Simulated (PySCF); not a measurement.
**Run report: C8H10F2O2S, geometry relaxation**

C8H10F2O2S, computed with PBE0-D3(BJ)/def2-SVP geometry optimisation, gas phase (PySCF 2.14.0).

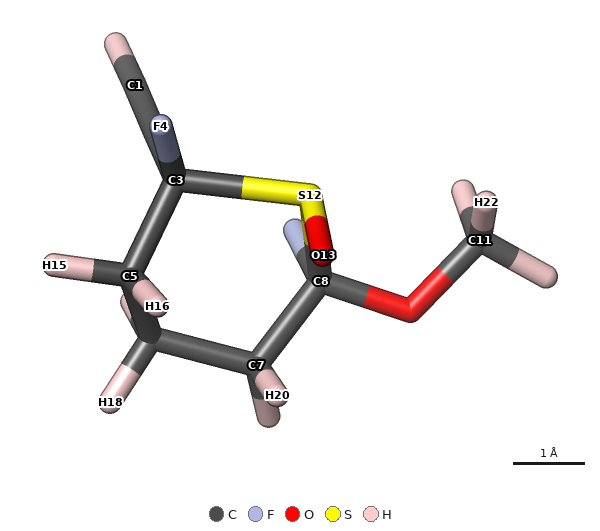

Figure 1. The input geometry (stick view, seen at a tilt; atoms are numbered from 1 in the order of the input). Bond lengths as drawn: C–C 1.17 to 1.54 Å, C–F 1.36 to 1.38 Å, C–H 1.07 to 1.11 Å, C–O 1.34 to 1.42 Å, C–S 1.91 to 1.93 Å and O–S 1.44 Å.

The input:
```
{"job": {"xc": "PBE0", "basis": "def2-SVP", "d3": "d3bj", "grid": 1, "shake": 0.01, "kind": "geom"}, "charge": 0, "multiplicity": 1}
C     -2.118790     2.134990    -1.175570
C     -1.870190     1.339850    -0.349290
C     -1.577850     0.394170     0.679010
F     -2.236290     0.709490     1.831110
C     -1.785230    -1.064980     0.315960
C     -0.983380    -1.443610    -0.912270
C      0.531020    -1.415400    -0.639220
C      1.050470    -0.018000    -0.328370
F      0.701880     0.889530    -1.302510
O      2.383340    -0.067640    -0.157570
C      2.999120     1.139520     0.253480
S      0.238490     0.626510     1.274490
O      0.439870    -0.455480     2.196290
H     -2.380690     2.863380    -1.920770
H     -2.855130    -1.228180     0.159490
H     -1.474720    -1.644150     1.195040
H     -1.218720    -0.762140    -1.736910
H     -1.263280    -2.455310    -1.201450
H      1.074520    -1.795440    -1.499740
H      0.746950    -2.024450     0.230150
H      2.727610     1.967010    -0.432450
H      2.734330     1.370940     1.262870
H      4.084340     0.962930     0.171640
```

The first line tells a small driver script what to run in PySCF; the rest is the geometry in Å.

Hardware: 2 CPU threads, shared host.

Launched with:
```bash
OMP_NUM_THREADS=2 python <driver script> task.json out
```

What the program printed:
```
step   0  E = -1057.60283941  max force = 0.060474
step   1  E = -1057.61441222  max force = 0.010589
step   2  E = -1057.61479285  max force = 0.006210
step   3  E = -1057.61489360  max force = 0.001709
step   4  E = -1057.61493594  max force = 0.000993
step   5  E = -1057.61495865  max force = 0.001634
step   6  E = -1057.61497491  max force = 0.001265
step   7  E = -1057.61498014  max force = 0.000476
step   8  E = -1057.61498225  max force = 0.000215
optimisation converged
```

Trajectory as extended XYZ (Å, eV, eV/Å), 9 frames, from step=0 to step=8:
```
23
Properties=species:S:1:pos:R:3:forces:R:3 step=0 energy=-28778.83912
C    -2.1188    2.1350   -1.1756   -1.0917   3.0565  -3.1097
C    -1.8702    1.3398   -0.3493    0.5535  -2.3954   2.5894
C    -1.5778    0.3942    0.6790    0.6405  -0.3579   0.3654
F    -2.2363    0.7095    1.8311   -0.3903  -0.0879   0.2239
C    -1.7852   -1.0650    0.3160    0.1606   0.5373   0.1018
C    -0.9834   -1.4436   -0.9123    0.6585   0.0517   0.3887
C     0.5310   -1.4154   -0.6392   -0.9065   0.9397  -0.1277
C     1.0505   -0.0180   -0.3284   -0.5012  -0.4178  -0.1261
F     0.7019    0.8895   -1.3025    0.2126  -0.1300  -0.0303
O     2.3833   -0.0676   -0.1576    0.1874   0.0675   0.0094
C     2.9991    1.1395    0.2535    0.6174  -0.2406  -1.5396
S     0.2385    0.6265    1.2745   -0.9423   2.5901  -2.8687
O     0.4399   -0.4555    2.1963    0.7663  -3.0132   2.8962
H    -2.3807    2.8634   -1.9208    0.0800  -0.0165  -0.0176
H    -2.8551   -1.2282    0.1595   -0.2768   0.0179  -0.0059
H    -1.4747   -1.6442    1.1950    0.0257  -0.1218   0.1086
H    -1.2187   -0.7621   -1.7369   -0.0964  -0.0046  -0.2289
H    -1.2633   -2.4553   -1.2014   -0.0683  -0.3122  -0.2405
H     1.0745   -1.7954   -1.4997    0.3901  -0.1174  -0.3052
H     0.7470   -2.0244    0.2301    0.3048  -0.3552   0.4006
H     2.7276    1.9670   -0.4325    0.0227  -0.1268   0.2696
H     2.7343    1.3709    1.2629   -0.1728   0.3534   1.1118
H     4.0843    0.9629    0.1716   -0.1740   0.0832   0.1348
23
Properties=species:S:1:pos:R:3:forces:R:3 step=1 energy=-28779.15403
C    -1.5040    1.8424   -1.4827    0.0869  -0.1900   0.3015
C    -1.2615    1.0185   -0.6273   -0.0080   0.1290  -0.2227
C    -0.9776    0.0052    0.3693   -0.0481  -0.1232  -0.0031
F    -1.7092    0.2383    1.5040    0.0962   0.0285  -0.0032
C    -1.2084   -1.4217   -0.0756   -0.0447  -0.0727  -0.0047
C    -0.3640   -1.8307   -1.2738   -0.0582  -0.0043  -0.0459
C     1.1247   -1.8321   -0.9678    0.0826  -0.1223   0.0481
C     1.6787   -0.4876   -0.5810    0.1418  -0.0202  -0.0855
F     1.4459    0.4601   -1.5439   -0.0608   0.0338  -0.0396
O     3.0070   -0.6102   -0.3461   -0.1198  -0.0028   0.0078
C     3.7158    0.5395    0.0725   -0.2143   0.0228   0.4420
S     0.8176    0.1618    0.9915    0.1379  -0.3767   0.5445
O     1.0051   -0.9783    1.9740   -0.1395   0.4922  -0.4913
H    -1.7072    2.5864   -2.2266   -0.0315   0.0834  -0.1029
H    -2.2846   -1.5327   -0.2844    0.0264   0.0221  -0.0039
H    -0.9691   -2.0483    0.7993   -0.0010   0.0063   0.0175
H    -0.5743   -1.1643   -2.1279    0.0140  -0.0299   0.0234
H    -0.6610   -2.8448   -1.5845    0.0184   0.0522   0.0153
H     1.7150   -2.1814   -1.8327   -0.0354   0.0586   0.0748
H     1.3505   -2.5013   -0.1198   -0.0211   0.0517  -0.0764
H     3.5051    1.4051   -0.5687   -0.0194   0.0447  -0.0889
H     3.4699    0.7923    1.1267    0.0780  -0.0614  -0.2631
H     4.7776    0.2864    0.0179    0.1195  -0.0218  -0.0437
23
Properties=species:S:1:pos:R:3:forces:R:3 step=2 energy=-28779.16439
C    -1.4729    1.8513   -1.4773    0.0058   0.0533   0.0399
C    -1.2409    1.0179   -0.6309   -0.0397  -0.0308  -0.0710
C    -0.9677    0.0006    0.3654    0.0226   0.0037  -0.0083
F    -1.6859    0.2466    1.5048   -0.0242   0.0030   0.0151
C    -1.2075   -1.4277   -0.0726   -0.0028   0.0005   0.0287
C    -0.3665   -1.8412   -1.2712   -0.0082   0.0084  -0.0113
C     1.1235   -1.8381   -0.9678    0.0016  -0.0171   0.0243
C     1.6737   -0.4897   -0.5898    0.0288   0.0211   0.0146
F     1.4292    0.4554   -1.5541    0.0200  -0.0174  -0.0330
O     2.9994   -0.6070   -0.3525   -0.0145  -0.0069  -0.0154
C     3.6941    0.5458    0.0796    0.0107   0.0259   0.0538
S     0.8239    0.1626    0.9879    0.0023  -0.3194   0.2408
O     1.0011   -0.9808    1.9577   -0.0287   0.2784  -0.2090
H    -1.6693    2.6045   -2.2193    0.0022  -0.0238   0.0067
H    -2.2839   -1.5329   -0.2793    0.0002   0.0163  -0.0056
H    -0.9692   -2.0503    0.8059   -0.0028   0.0042  -0.0034
H    -0.5774   -1.1787   -2.1267   -0.0011  -0.0036  -0.0008
H    -0.6626   -2.8549   -1.5780    0.0049  -0.0027   0.0036
H     1.7131   -2.1839   -1.8310    0.0027   0.0105  -0.0040
H     1.3535   -2.5027   -0.1208   -0.0041   0.0064  -0.0083
H     3.4648    1.4139   -0.5567    0.0135  -0.0003  -0.0016
H     3.4573    0.7832    1.1313    0.0121  -0.0266  -0.0374
H     4.7623    0.3082    0.0077   -0.0014   0.0171  -0.0184
23
Properties=species:S:1:pos:R:3:forces:R:3 step=3 energy=-28779.16713
C    -1.4781    1.8612   -1.4715   -0.0059   0.0876  -0.0196
C    -1.2467    1.0182   -0.6354   -0.0045  -0.0829  -0.0045
C    -0.9725   -0.0007    0.3600    0.0259   0.0344  -0.0142
F    -1.6921    0.2461    1.4987   -0.0228  -0.0023   0.0184
C    -1.2106   -1.4293   -0.0755    0.0104   0.0104   0.0128
C    -0.3643   -1.8452   -1.2700    0.0143   0.0069   0.0076
C     1.1257   -1.8404   -0.9620   -0.0271   0.0115   0.0063
C     1.6751   -0.4900   -0.5894   -0.0009   0.0120  -0.0125
F     1.4313    0.4476   -1.5618    0.0038  -0.0019   0.0072
O     3.0010   -0.6062   -0.3539   -0.0018  -0.0043   0.0200
C     3.6992    0.5446    0.0800    0.0324   0.0104  -0.0758
S     0.8182    0.1638    0.9867    0.0187  -0.0879   0.0550
O     0.9947   -0.9717    1.9573   -0.0020   0.0761  -0.0517
H    -1.6749    2.6201   -2.2078    0.0033  -0.0283   0.0129
H    -2.2862   -1.5324   -0.2863   -0.0048  -0.0012  -0.0087
H    -0.9760   -2.0493    0.8056   -0.0059  -0.0032  -0.0049
H    -0.5725   -1.1861   -2.1284   -0.0033   0.0048  -0.0059
H    -0.6577   -2.8600   -1.5745   -0.0005  -0.0142  -0.0011
H     1.7179   -2.1862   -1.8227    0.0058  -0.0102  -0.0200
H     1.3543   -2.5016   -0.1134    0.0007  -0.0149   0.0142
H     3.4582    1.4187   -0.5447    0.0037  -0.0109   0.0169
H     3.4803    0.7678    1.1356   -0.0147  -0.0018   0.0541
H     4.7678    0.3132   -0.0149   -0.0248   0.0100  -0.0067
23
Properties=species:S:1:pos:R:3:forces:R:3 step=4 energy=-28779.16828
C    -1.4717    1.8696   -1.4687    0.0013   0.0363   0.0051
C    -1.2431    1.0184   -0.6398    0.0016  -0.0473  -0.0005
C    -0.9704   -0.0001    0.3566    0.0116   0.0240   0.0009
F    -1.6919    0.2488    1.4945   -0.0069  -0.0012   0.0068
C    -1.2109   -1.4287   -0.0767    0.0054   0.0064   0.0005
C    -0.3636   -1.8492   -1.2688    0.0063  -0.0002   0.0027
C     1.1259   -1.8454   -0.9597    0.0003   0.0199  -0.0066
C     1.6759   -0.4934   -0.5915   -0.0176  -0.0008  -0.0098
F     1.4298    0.4413   -1.5662   -0.0049  -0.0011   0.0068
O     3.0021   -0.6059   -0.3584    0.0065  -0.0115   0.0158
C     3.6946    0.5464    0.0815    0.0176   0.0013  -0.0489
S     0.8206    0.1633    0.9846   -0.0069   0.0473  -0.0510
O     0.9982   -0.9660    1.9572    0.0077  -0.0448   0.0415
H    -1.6670    2.6313   -2.2013   -0.0021  -0.0056  -0.0055
H    -2.2863   -1.5290   -0.2908   -0.0017  -0.0032  -0.0026
H    -0.9806   -2.0481    0.8058   -0.0053  -0.0054  -0.0021
H    -0.5700   -1.1923   -2.1294   -0.0029   0.0013  -0.0029
H    -0.6576   -2.8650   -1.5707   -0.0016  -0.0041   0.0005
H     1.7172   -2.1936   -1.8206    0.0032  -0.0082  -0.0048
H     1.3536   -2.5055   -0.1096    0.0017  -0.0055   0.0079
H     3.4341    1.4273   -0.5248   -0.0069  -0.0021   0.0108
H     3.4895    0.7481    1.1446   -0.0018   0.0032   0.0357
H     4.7636    0.3301   -0.0358   -0.0047   0.0013  -0.0001
23
Properties=species:S:1:pos:R:3:forces:R:3 step=5 energy=-28779.16890
C    -1.4682    1.8760   -1.4670    0.0045  -0.0007   0.0163
C    -1.2412    1.0186   -0.6437   -0.0006  -0.0034  -0.0090
C    -0.9693    0.0013    0.3536   -0.0031   0.0006   0.0125
F    -1.6922    0.2517    1.4910    0.0062  -0.0011  -0.0044
C    -1.2112   -1.4278   -0.0780    0.0011   0.0014  -0.0040
C    -0.3630   -1.8519   -1.2682    0.0001  -0.0032  -0.0011
C     1.1262   -1.8478   -0.9585    0.0056   0.0062  -0.0089
C     1.6757   -0.4950   -0.5934   -0.0076  -0.0073  -0.0079
F     1.4270    0.4376   -1.5695   -0.0008   0.0042   0.0044
O     3.0025   -0.6059   -0.3625    0.0012  -0.0025   0.0151
C     3.6931    0.5454    0.0837   -0.0031  -0.0025  -0.0046
S     0.8215    0.1649    0.9819   -0.0075   0.0840  -0.0773
O     0.9996   -0.9606    1.9574    0.0086  -0.0774   0.0656
H    -1.6632    2.6391   -2.1982   -0.0025   0.0018  -0.0073
H    -2.2862   -1.5271   -0.2945    0.0007  -0.0002   0.0012
H    -0.9840   -2.0471    0.8054   -0.0027  -0.0017   0.0002
H    -0.5688   -1.1972   -2.1309   -0.0008  -0.0016   0.0002
H    -0.6573   -2.8686   -1.5673   -0.0006   0.0026   0.0012
H     1.7173   -2.1989   -1.8189    0.0001  -0.0015   0.0065
H     1.3536   -2.5062   -0.1065   -0.0010   0.0015  -0.0004
H     3.4125    1.4342   -0.5011   -0.0073   0.0039   0.0030
H     3.5062    0.7256    1.1552    0.0039  -0.0026   0.0002
H     4.7614    0.3421   -0.0580    0.0055  -0.0006  -0.0016
23
Properties=species:S:1:pos:R:3:forces:R:3 step=6 energy=-28779.16934
C    -1.4659    1.8825   -1.4658    0.0035  -0.0219   0.0102
C    -1.2394    1.0198   -0.6477    0.0012   0.0255  -0.0067
C    -0.9672    0.0036    0.3504   -0.0113  -0.0151   0.0168
F    -1.6896    0.2558    1.4879    0.0108  -0.0011  -0.0093
C    -1.2109   -1.4259   -0.0793   -0.0012  -0.0038  -0.0063
C    -0.3630   -1.8542   -1.2683   -0.0035  -0.0012  -0.0015
C     1.1261   -1.8502   -0.9586    0.0055  -0.0028  -0.0058
C     1.6761   -0.4969   -0.5968    0.0061  -0.0069  -0.0004
F     1.4266    0.4345   -1.5737   -0.0032   0.0048  -0.0024
O     3.0034   -0.6070   -0.3671   -0.0067  -0.0020   0.0086
C     3.6910    0.5428    0.0880   -0.0088  -0.0025   0.0260
S     0.8239    0.1675    0.9770   -0.0078   0.0651  -0.0549
O     1.0018   -0.9552    1.9568    0.0050  -0.0579   0.0465
H    -1.6619    2.6459   -2.1962   -0.0013   0.0054  -0.0035
H    -2.2860   -1.5237   -0.2968    0.0013   0.0016   0.0020
H    -0.9864   -2.0449    0.8050    0.0008   0.0015   0.0019
H    -0.5685   -1.2022   -2.1331    0.0003  -0.0015   0.0018
H    -0.6583   -2.8716   -1.5639    0.0008   0.0044   0.0005
H     1.7174   -2.2049   -1.8175   -0.0017   0.0024   0.0077
H     1.3526   -2.5064   -0.1044   -0.0011   0.0053  -0.0038
H     3.3857    1.4411   -0.4692   -0.0024   0.0041  -0.0024
H     3.5265    0.6956    1.1680    0.0056  -0.0046  -0.0205
H     4.7582    0.3564   -0.0825    0.0079   0.0011  -0.0044
23
Properties=species:S:1:pos:R:3:forces:R:3 step=7 energy=-28779.16948
C    -1.4653    1.8842   -1.4660    0.0004  -0.0200  -0.0005
C    -1.2389    1.0206   -0.6490    0.0003   0.0245   0.0023
C    -0.9665    0.0047    0.3494   -0.0090  -0.0116   0.0091
F    -1.6877    0.2576    1.4873    0.0066  -0.0007  -0.0076
C    -1.2109   -1.4248   -0.0796   -0.0020  -0.0038  -0.0033
C    -0.3635   -1.8542   -1.2687   -0.0030  -0.0002  -0.0010
C     1.1256   -1.8502   -0.9594    0.0011  -0.0058  -0.0013
C     1.6761   -0.4971   -0.5984    0.0115  -0.0034   0.0012
F     1.4264    0.4343   -1.5754    0.0004   0.0031  -0.0033
O     3.0034   -0.6078   -0.3692   -0.0093   0.0001   0.0034
C     3.6911    0.5401    0.0908   -0.0053  -0.0007   0.0206
S     0.8249    0.1692    0.9744   -0.0021   0.0195  -0.0153
O     1.0025   -0.9531    1.9563    0.0017  -0.0170   0.0127
H    -1.6621    2.6471   -2.1970    0.0001   0.0049   0.0003
H    -2.2861   -1.5220   -0.2969    0.0008   0.0015   0.0014
H    -0.9869   -2.0436    0.8048    0.0021   0.0018   0.0011
H    -0.5695   -1.2031   -2.1341    0.0006  -0.0003   0.0017
H    -0.6592   -2.8718   -1.5631    0.0006   0.0024  -0.0006
H     1.7170   -2.2064   -1.8174   -0.0012   0.0025   0.0033
H     1.3517   -2.5053   -0.1043   -0.0007   0.0031  -0.0026
H     3.3728    1.4438   -0.4503    0.0001   0.0021  -0.0030
H     3.5405    0.6775    1.1747    0.0022  -0.0034  -0.0145
H     4.7570    0.3627   -0.0970    0.0039   0.0015  -0.0043
23
Properties=species:S:1:pos:R:3:forces:R:3 step=8 energy=-28779.16954
C    -1.4660    1.8837   -1.4663   -0.0015  -0.0091  -0.0075
C    -1.2391    1.0213   -0.6482    0.0013   0.0111   0.0078
C    -0.9662    0.0051    0.3500   -0.0032  -0.0037   0.0001
F    -1.6863    0.2579    1.4883    0.0013  -0.0006  -0.0021
C    -1.2109   -1.4243   -0.0794   -0.0010  -0.0014  -0.0006
C    -0.3643   -1.8531   -1.2692   -0.0008   0.0003   0.0001
C     1.1250   -1.8497   -0.9603   -0.0011  -0.0023   0.0011
C     1.6763   -0.4970   -0.5991    0.0062   0.0001  -0.0006
F     1.4274    0.4350   -1.5758   -0.0003   0.0007  -0.0023
O     3.0034   -0.6086   -0.3697   -0.0051  -0.0017   0.0020
C     3.6914    0.5385    0.0919    0.0005   0.0020   0.0046
S     0.8256    0.1697    0.9736    0.0004  -0.0083   0.0083
O     1.0032   -0.9533    1.9558   -0.0004   0.0080  -0.0072
H    -1.6631    2.6459   -2.1980    0.0008   0.0022   0.0028
H    -2.2863   -1.5211   -0.2958    0.0002   0.0000   0.0004
H    -0.9861   -2.0431    0.8048    0.0016   0.0010   0.0002
H    -0.5705   -1.2017   -2.1341    0.0005   0.0008   0.0007
H    -0.6602   -2.8705   -1.5638   -0.0001   0.0004  -0.0010
H     1.7164   -2.2060   -1.8182   -0.0005   0.0008  -0.0008
H     1.3509   -2.5048   -0.1053    0.0002   0.0006  -0.0005
H     3.3689    1.4440   -0.4437    0.0008  -0.0001  -0.0008
H     3.5460    0.6705    1.1768    0.0003  -0.0017  -0.0025
H     4.7569    0.3641   -0.1023   -0.0001   0.0010  -0.0020
```

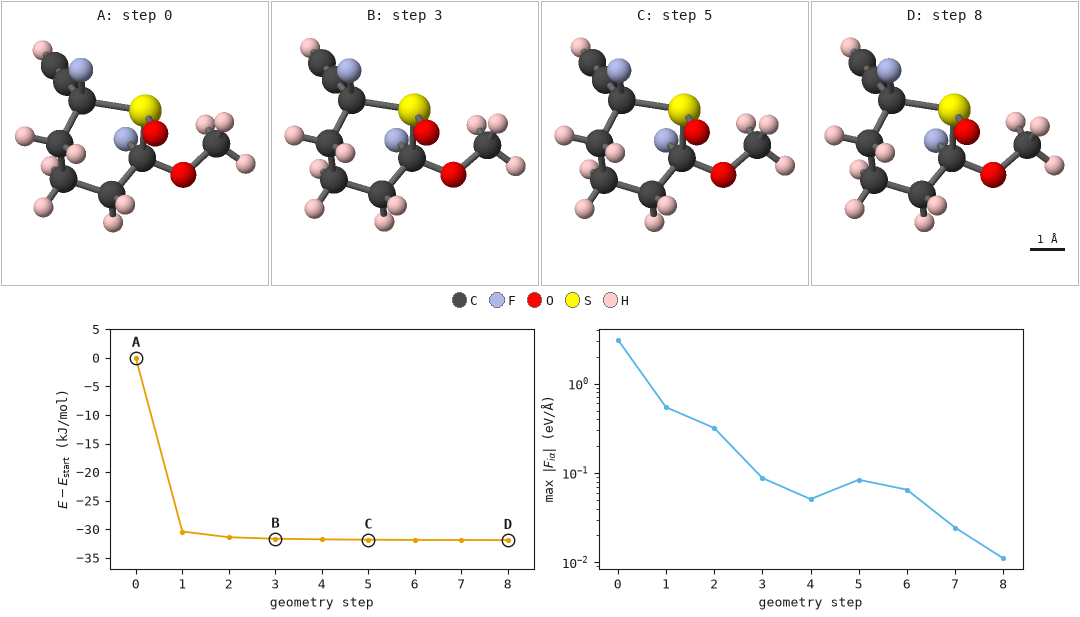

Figure 2. Frames of the relaxation (ball-and-stick view, seen at an oblique angle) above the curves, on which the letters mark them (steps are counted from 0).

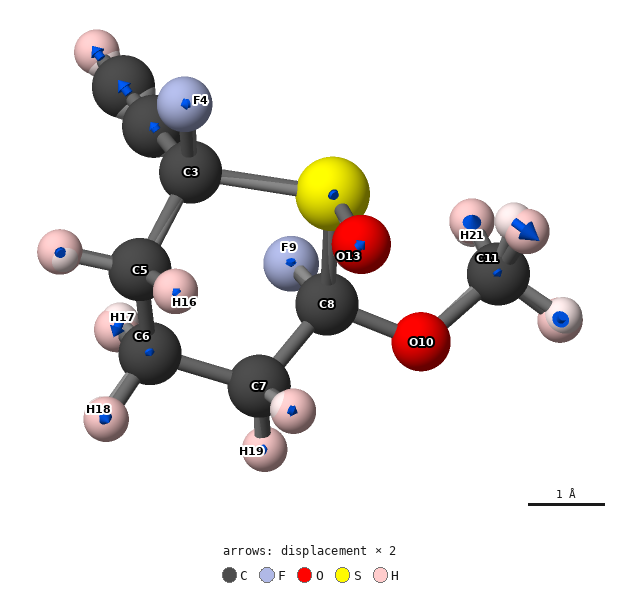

Figure 3. Start (faint) and end (solid) with the displacements as blue arrows, magnified 2 times (ball-and-stick view, seen at an oblique angle). The two geometries are laid on each other by the best rigid fit. The atom that moves furthest after the best rigid fit is H22 (0.22 Å). Largest moves by element: H 0.22 Å, C 0.12 Å, O 0.07 Å, F 0.06 Å, S 0.06 Å. Among the contacts that change: S12–O13 1.436 → 1.502 Å, C1–C2 1.173 → 1.210 Å, C11–H22 1.069 → 1.102 Å, C2–C3 1.427 → 1.450 Å. Among the angles that change: F4–C3–S12 99.6° → 101.9°, C3–C5–C6 111.2° → 113.5°, H19–C7–H20 109.8° → 107.6°. Over 8 geometry steps the energy falls by 31.9 kJ/mol. Largest force component: 3.1 eV/Å at the start, 0.011 eV/Å at the end. (Atoms are counted from 1 in the order of the input.)

Results in brief:

| quantity | value |
| --- | --- |
| outcome | converged |
| total energy | −1057.614982 hartree |
| dipole moment | 3.64 D |
| point group | C1 |
| wall time | 3.5 min (CPU time 8.2 min) |
| peak memory | 1.4 GiB |

Hardware: 2 threads of Intel Xeon Platinum 8488C. The machine was shared with other jobs.
